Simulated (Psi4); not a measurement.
**HfNH₂Cl₃: property calculation**

System: HfNH₂Cl₃, SMILES [NH2][Hf]([Cl])([Cl])[Cl].
Method: PBE0/def2-TZVPP, RKS, dispersion D4, core potentials def2 (Psi4 1.11).

The geometry was optimised with PBE0/def2-TZVP.

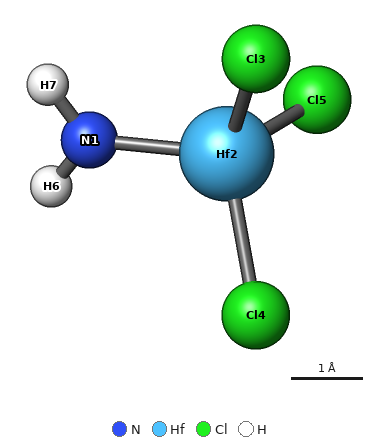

*The structure (ball-and-stick view, seen at a tilt; atoms are numbered from 1 in the order of the input). Sticks mark near contacts.*

Bond lengths as drawn: Cl–Hf 2.34 Å, Hf–N 2.00 Å and H–N 1.01 Å.

### Key numbers

| quantity | value |
| --- | --- |
| outcome | converged |
| total energy | −1484.419166 hartree |
| dispersion energy | −0.006797 hartree |
| basis functions | 241 |
| HOMO | −8.33 eV |
| LUMO | −1.61 eV |
| dipole moment | 2.70 D |
| hardware | 2 threads of Intel Xeon @ 2.50GHz (Skylake/Cascade Lake), 189 GiB of memory available, shared host |
| wall time | 59 s (CPU time 2 min) |
| peak memory | 2.2 GiB |

### Input file (job.in)
```
memory 3300 mb

molecule {
  0 1
  N     -1.09994344     1.53804431     1.56400348
  Hf     0.56148865    -0.64451377    -1.02299946
  Cl     3.59489404    -3.06336321     1.08010509
  Cl    -2.62136950    -2.99748736    -2.98841667
  Cl     2.54214651     1.92762458    -4.03086519
  H     -2.81208444     2.36510185     1.36794062
  H     -0.34127887     2.04947223     3.24164186
  units bohr
  symmetry c1
}

set globals {
  basis                def2-TZVPP
  scf_type             df
  dft_radial_points    99
  dft_spherical_points 590
}

e_tot, wfn = energy("pbe0-d4", return_wfn=True)
oeprop(wfn, "DIPOLE", "MULLIKEN_CHARGES", "LOWDIN_CHARGES", "WIBERG_LOWDIN_INDICES")
```

Launched with:
```bash
psi4 job.in job.out -n 2
```

### What the program printed
```
Psi4 1.11 release

   => Loading Basis Set <=

    Name: DEF2-TZVPP
    Role: ORBITAL
    Keyword: BASIS

    !!!  WARNING: ECP capability is in beta. Please check occupations closely.  !!!

   => PBE0-D4(BJ,EEQ)ATM: Empirical Dispersion <=

        a1 =       0.400856
        a2 =       5.029288
       alp =      16.000000
        s6 =       1.000000
        s8 =       1.200655
        s9 =       1.000000
        ga =       3.000000
        gc =       2.000000
        wf =       6.000000

         ---------------------------------------------------------
                                   SCF
                              RKS Reference
                        2 Threads,   3147 MiB Core
         ---------------------------------------------------------

  ==> Geometry <==

    Molecular point group: c1
    Full point group: C1

    Geometry (in Bohr), charge = 0, multiplicity = 1:

       Center              X                  Y                   Z               Mass
    ------------   -----------------  -----------------  -----------------  -----------------
         N           -1.782613859145     2.317531478778     2.777892158155    14.003074004430
         HF          -0.121181769145     0.134973398778     0.190889218155   179.946557000000
         CL           2.912223620855    -2.283876041222     2.293993768155    34.968852682000
         CL          -3.304039919145    -2.218000191222    -1.774527991845    34.968852682000
         CL           1.859476090855     2.707111748778    -2.816976511845    34.968852682000
         H           -3.494754859145     3.144589018778     2.581829298155     1.007825032230
         H           -1.023949289145     2.828959398778     4.455530538155     1.007825032230

  Running in c1 symmetry.

  Rotational constants: A =      0.04596  B =      0.04342  C =      0.03230 [cm^-1]
  Rotational constants: A =   1377.77046  B =   1301.80751  C =    968.41867 [MHz]
  Nuclear repulsion =  359.385419908865572

  Charge       = 0
  Multiplicity = 1
  Electrons    = 72
  Nalpha       = 36
  Nbeta        = 36

  ==> Algorithm <==

  SCF Algorithm Type is DF.
  DIIS enabled.
  MOM disabled.
  Fractional occupation disabled.
  Guess Type is SAD.
  Energy threshold   = 1.00e-06
  Density threshold  = 1.00e-06
  Integral threshold = 1.00e-12

  ==> Primary Basis <==

  Basis Set: DEF2-TZVPP
    Blend: DEF2-TZVPP
    Number of shells: 81
    Number of basis functions: 241
    Number of Cartesian functions: 281
    Spherical Harmonics?: true
    Max angular momentum: 4

  Core potential: DEF2-TZVPP
    Number of shells: 4
    Number of ECP primitives: 10
    Number of ECP core electrons: 60
    Max angular momentum: 3

  ==> DFT Potential <==

   => LibXC <=

    Version 7.1.2

   => Composite Functional: PBE0-D4BJEEQATM <=

    PBE0-d4bjeeqatm Hyb-GGA Exchange-Correlation Functional

    Deriv               =              1
    GGA                 =           TRUE
    Meta                =          FALSE

    Exchange Hybrid     =           TRUE
    MP2 Hybrid          =          FALSE

   => Exchange Functionals <=

    0.7500   Perdew, Burke & Ernzerhof

   => Exact (HF) Exchange <=

    0.2500               HF

   => Correlation Functionals <=

    1.0000   Perdew, Burke & Ernzerhof

   => LibXC Density Thresholds  <==

    XC_HYB_GGA_XC_PBEH:  1.00E-15

   => Molecular Quadrature <=

    Radial Scheme          =       TREUTLER
    Pruning Scheme         =           NONE
    Nuclear Scheme         =       TREUTLER

    Blocking Scheme        =         OCTREE
    BS radius alpha        =              1
    Pruning alpha          =              1
    Radial Points          =             99
    Spherical Points       =            590
    Total Points           =         388065
    Total Blocks           =           2891
    Max Points             =            256
    Max Functions          =            206
    Weights Tolerance      =       1.00E-15

   => Loading Basis Set <=

    Name: (DEF2-TZVPP AUX)
    Role: JKFIT
    Keyword: DF_BASIS_SCF

  ==> Integral Setup <==

  DFHelper Memory: AOs need 0.299 GiB; user supplied 0.676 GiB.
  SCF_SUBTYPE=INCORE selected. In-core MEM_DF algorithm will be used.
  Using in-core AOs.

  ==> MemDFJK: Density-Fitted J/K Matrices <==

    J tasked:                   Yes
    K tasked:                   Yes
    wK tasked:                   No
    Memory [MiB]:               692
    Algorithm:                 Core
    Schwarz Cutoff:           1E-12
    Mask sparsity (%):      11.4736
    Fitting Condition:        1E-10

   => Auxiliary Basis Set <=

  Basis Set: (DEF2-TZVPP AUX)
    Blend: DEF2-UNIVERSAL-JKFIT
    Number of shells: 196
    Number of basis functions: 724
    Number of Cartesian functions: 939
    Spherical Harmonics?: true
    Max angular momentum: 6

  Cached 100.0% of DFT collocation blocks in 1.629 [GiB].

  Minimum eigenvalue in the overlap matrix is 1.0429640465E-03.
  Reciprocal condition number of the overlap matrix is 1.6027751522E-04.
    Using symmetric orthogonalization.

  ==> Pre-Iterations <==

  SCF Guess: Superposition of Atomic Densities via on-the-fly atomic UHF (no occupation information).

   -------------------------
    Irrep   Nso     Nmo
   -------------------------
     A        241     241
   -------------------------
    Total     241     241
   -------------------------

  ==> Iterations <==

                           Total Energy        Delta E     RMS |[F,P]|

   @DF-RKS iter SAD: -1483.67290515112177   -1.48367e+03   0.00000e+00
   @DF-RKS iter   1: -1484.02680613633288   -3.53901e-01   4.23700e-03 DIIS/ADIIS
   @DF-RKS iter   2: -1482.73368556011405    1.29312e+00   7.51354e-03 DIIS/ADIIS
   @DF-RKS iter   3: -1484.35995973844933   -1.62627e+00   1.37352e-03 DIIS/ADIIS
   @DF-RKS iter   4: -1484.41311141971869   -5.31517e-02   4.50952e-04 DIIS/ADIIS
   @DF-RKS iter   5: -1484.41712717256246   -4.01575e-03   2.71113e-04 DIIS/ADIIS
   @DF-RKS iter   6: -1484.41913004914500   -2.00288e-03   3.64144e-05 DIIS
   @DF-RKS iter   7: -1484.41916181191164   -3.17628e-05   1.13382e-05 DIIS
   @DF-RKS iter   8: -1484.41916539524868   -3.58334e-06   2.49903e-06 DIIS
   @DF-RKS iter   9: -1484.41916555090461   -1.55656e-07   4.19417e-07 DIIS
  Energy and wave function converged.

  ==> Post-Iterations <==

   Electrons on quadrature grid:
      Ntotal   =   72.0000013066 ; deviation = 1.307e-06

    Orbital Energies [Eh]
    ---------------------

    Doubly Occupied:

       1A   -101.703413     2A   -101.701164     3A   -101.694675
       4A    -14.387597     5A     -9.531055     6A     -9.528774
       7A     -9.522246     8A     -7.260477     9A     -7.259050
      10A     -7.258972    11A     -7.258223    12A     -7.256772
      13A     -7.256672    14A     -7.251775    15A     -7.250321
      16A     -7.250003    17A     -2.545687    18A     -1.383041
      19A     -1.380200    20A     -1.378984    21A     -0.873879
      22A     -0.837742    23A     -0.829493    24A     -0.824040
      25A     -0.523602    26A     -0.434529    27A     -0.407351
      28A     -0.390862    29A     -0.388513    30A     -0.372203
      31A     -0.370545    32A     -0.360283    33A     -0.353536
      34A     -0.352342    35A     -0.340397    36A     -0.305974

    Virtual:

      37A     -0.059294    38A     -0.047919    39A     -0.036275
      40A     -0.014727    41A     -0.011691    42A     -0.008421
      43A      0.054854    44A      0.082398    45A      0.113507
      46A      0.123951    47A      0.139268    48A      0.157164
      49A      0.168786    50A      0.172915    51A      0.196732
      52A      0.205322    53A      0.220508    54A      0.265767
      55A      0.293178    56A      0.298299    57A      0.299205
      58A      0.306392    59A      0.321298    60A      0.325546
      61A      0.353342    62A      0.355176    63A      0.362208
      64A      0.390141    65A      0.397368    66A      0.402064
      67A      0.408715    68A      0.415182    69A      0.427746
      70A      0.436596    71A      0.439826    72A      0.454443
      73A      0.455186    74A      0.476997    75A      0.482999
      76A      0.507298    77A      0.515522    78A      0.528213
      79A      0.560218    80A      0.592562    81A      0.594135
      82A      0.618350    83A      0.635120    84A      0.677615
      85A      0.685445    86A      0.690407    87A      0.703948
      88A      0.728898    89A      0.734868    90A      0.751171
      91A      0.767454    92A      0.782028    93A      0.801264
      94A      0.813299    95A      0.901034    96A      0.978592
      97A      0.988819    98A      0.999897    99A      1.028634
     100A      1.060920   101A      1.078068   102A      1.130066
     103A      1.165198   104A      1.184334   105A      1.207674
     106A      1.223975   107A      1.272261   108A      1.299434
     109A      1.307217   110A      1.316746   111A      1.342880
     112A      1.346442   113A      1.351489   114A      1.375725
     115A      1.395217   116A      1.433157   117A      1.474744
     118A      1.525431   119A      1.530687   120A      1.553788
     121A      1.564563   122A      1.575230   123A      1.614923
     124A      1.647641   125A      1.672934   126A      1.683429
     127A      1.754764   128A      1.765749   129A      1.775148
     130A      1.776981   131A      1.785723   132A      1.803817
     133A      1.824316   134A      1.829378   135A      1.890914
     136A      1.892764   137A      1.899802   138A      1.906422
     139A      1.915300   140A      1.926675   141A      1.948835
     142A      1.978312   143A      1.995469   144A      2.074727
     145A      2.083815   146A      2.087170   147A      2.092432
     148A      2.094898   149A      2.100489   150A      2.118441
     151A      2.161542   152A      2.179323   153A      2.195075
     154A      2.219185   155A      2.233081   156A      2.242201
     157A      2.249830   158A      2.253819   159A      2.256269
     160A      2.264390   161A      2.276146   162A      2.289409
     163A      2.299573   164A      2.308821   165A      2.318327
     166A      2.380676   167A      2.491435   168A      2.511628
     169A      2.534902   170A      2.559689   171A      2.574074
     172A      2.680488   173A      2.733348   174A      2.757759
     175A      2.780372   176A      2.947920   177A      2.963252
     178A      3.030173   179A      3.050333   180A      3.096795
     181A      3.184362   182A      3.296743   183A      3.310757
     184A      3.354368   185A      3.453986   186A      3.531838
     187A      3.684345   188A      3.822433   189A      3.896007
     190A      3.924099   191A      3.945121   192A      4.007293
     193A      4.227325   194A      4.228756   195A      4.462222
     196A      4.490477   197A      4.557080   198A      4.719194
     199A      4.849566   200A      4.929062   201A      5.417971
     202A      5.484131   203A      5.535981   204A      5.645418
     205A      5.691057   206A      6.041806   207A      6.445996
     208A      6.509076   209A      8.069725   210A      8.082597
     211A      8.083734   212A      8.091956   213A      8.098722
     214A      8.111340   215A      8.202769   216A      8.209378
     217A      8.216236   218A      8.223942   219A      8.226985
     220A      8.232103   221A      8.237026   222A      8.238347
     223A      8.248632   224A     10.799273   225A     10.801900
     226A     10.808207   227A     10.827804   228A     10.832137
     229A     10.842814   230A     11.053700   231A     11.056354
     232A     11.227463   233A     25.004284   234A     25.029119
     235A     25.100119   236A     32.596648   237A     42.056570
     238A     42.743378   239A     43.537812   240A     80.371318
     241A    743.020720

    Final Occupation by Irrep:
              A
    DOCC [    36 ]
    NA   [    36 ]
    NB   [    36 ]

  @DF-RKS Final Energy: -1484.41916555090461

   => Energetics <=

    Nuclear Repulsion Energy =            359.3854199088655719
    One-Electron Energy =               -2779.1674342339347277
    Two-Electron Energy =                1009.4608545681994656
    DFT Exchange-Correlation Energy =     -74.0912086818901230
    Empirical Dispersion Energy =          -0.0067971121447918
    VV10 Nonlocal Energy =                  0.0000000000000000
    Total Energy =                      -1484.4191655509046086

Computation Completed

Properties will be evaluated at   0.000000,   0.000000,   0.000000 [a0]

Properties computed using the SCF density matrix

 Multipole Moments:

 ------------------------------------------------------------------------------------
     Multipole            Electronic (a.u.)      Nuclear  (a.u.)        Total (a.u.)
 ------------------------------------------------------------------------------------

 L = 1.  Multiply by 2.5417464519 to convert [e a0] to [Debye]
 Dipole X            :         -6.9769354            6.4990341           -0.4779014
 Dipole Y            :          7.2325936           -6.6950467            0.5375470
 Dipole Z            :         11.0678804          -10.2844069            0.7834734
 Magnitude           :                                                    1.0635681

 ------------------------------------------------------------------------------------

	total time  =         56 seconds =       0.93 minutes

Properties will be evaluated at   0.000000,   0.000000,   0.000000 [a0]
OEProp: No title given, name of density matrix used for the following properties is 'SCF density'

 Multipole Moments:

 ------------------------------------------------------------------------------------
     Multipole            Electronic (a.u.)      Nuclear  (a.u.)        Total (a.u.)
 ------------------------------------------------------------------------------------

 L = 1.  Multiply by 2.5417464519 to convert [e a0] to [Debye]
 Dipole X            :         -6.9769354            6.4990341           -0.4779014
 Dipole Y            :          7.2325936           -6.6950467            0.5375470
 Dipole Z            :         11.0678804          -10.2844069            0.7834734
 Magnitude           :                                                    1.0635681

 ------------------------------------------------------------------------------------
  Mulliken Charges: (a.u.)
   Center  Symbol    Alpha    Beta     Spin     Total
       1     N     3.72471  3.72471  0.00000 -0.44942
       2    HF     5.57672  5.57672  0.00000  0.84655
       3    CL     8.62129  8.62129  0.00000 -0.24259
       4    CL     8.62393  8.62393  0.00000 -0.24786
       5    CL     8.62900  8.62900  0.00000 -0.25800
       6     H     0.41271  0.41271  0.00000  0.17457
       7     H     0.41163  0.41163  0.00000  0.17674

   Total alpha = 36.00000, Total beta = 36.00000, Total charge = -0.00000

  Lowdin Charges: (a.u.)
   Center  Symbol    Alpha    Beta     Spin     Total
       1     N     3.40671  3.40671  0.00000  0.18658
       2    HF     6.55783  6.55783  0.00000 -1.11565
       3    CL     8.32821  8.32821  0.00000  0.34359
       4    CL     8.33178  8.33178  0.00000  0.33644
       5    CL     8.33784  8.33784  0.00000  0.32433
       6     H     0.51879  0.51879  0.00000 -0.03758
       7     H     0.51886  0.51886  0.00000 -0.03771

  Total alpha = 36.00000, Total beta = 36.00000, Total charge = -0.00000

  Wiberg Bond Indices using Orthogonal Lowdin Orbitals:

  Irrep: 1 Size: 7 x 7

                 1                   2                   3                   4                   5

    1     0.00000000000000     1.61573095097580     0.03078073811420     0.03306435995271     0.04010517186706
    2     1.61573095097580     0.00000000000000     2.16401424187634     2.15406478765164     2.13754114115975
    3     0.03078073811420     2.16401424187634     0.00000000000000     0.02753490295374     0.02949520860337
    4     0.03306435995271     2.15406478765164     0.02753490295374     0.00000000000000     0.02953182953619
    5     0.04010517186706     2.13754114115975     0.02949520860337     0.02953182953619     0.00000000000000
    6     1.11531349109501     0.19709350655706     0.00276395882969     0.00470404643090     0.00377432361192
    7     1.11599877391769     0.19618484977872     0.00482374016515     0.00287459015515     0.00348933496600

                 6                   7

    1     1.11531349109501     1.11599877391769
    2     0.19709350655706     0.19618484977872
    3     0.00276395882969     0.00482374016515
    4     0.00470404643090     0.00287459015515
    5     0.00377432361192     0.00348933496600
    6     0.00000000000000     0.13197323684510
    7     0.13197323684510     0.00000000000000

  Atomic Valences:

 #  #
 Irrep: 1
      1:    3.950993485922463
      2:    8.464629477999312
      3:    2.259412790542478
      4:    2.251774516680336
      5:    2.243937009744290
      6:    1.455622563369680
      7:    1.455344525827812

    Psi4 run time: 0:00:56.41
```

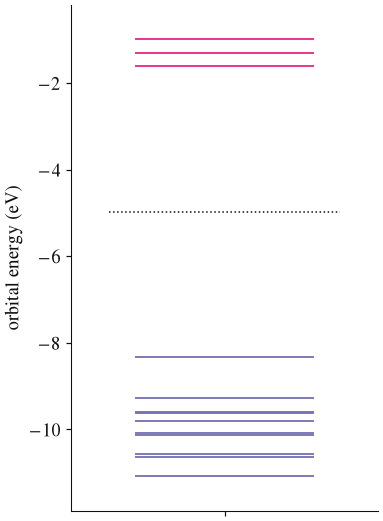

*Orbital energies near the frontier; the dotted line parts filled from empty levels, and levels within 0.02 eV of each other stand side by side.*

Highest filled −8.33 eV, lowest empty −1.61 eV, 6.72 eV apart.

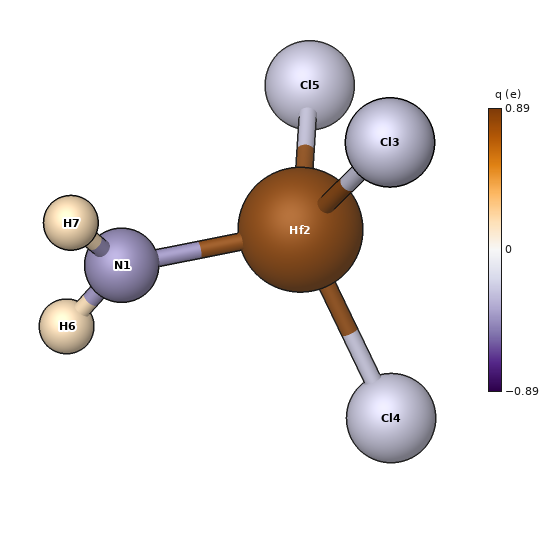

*Mulliken charges, as the colour of each atom (ball-and-stick view, seen at a tilt; atoms are numbered from 1 in the order of the input).*

By element: N −0.45, Hf +0.85, Cl −0.26 to −0.24 and H +0.17 to +0.18 e.
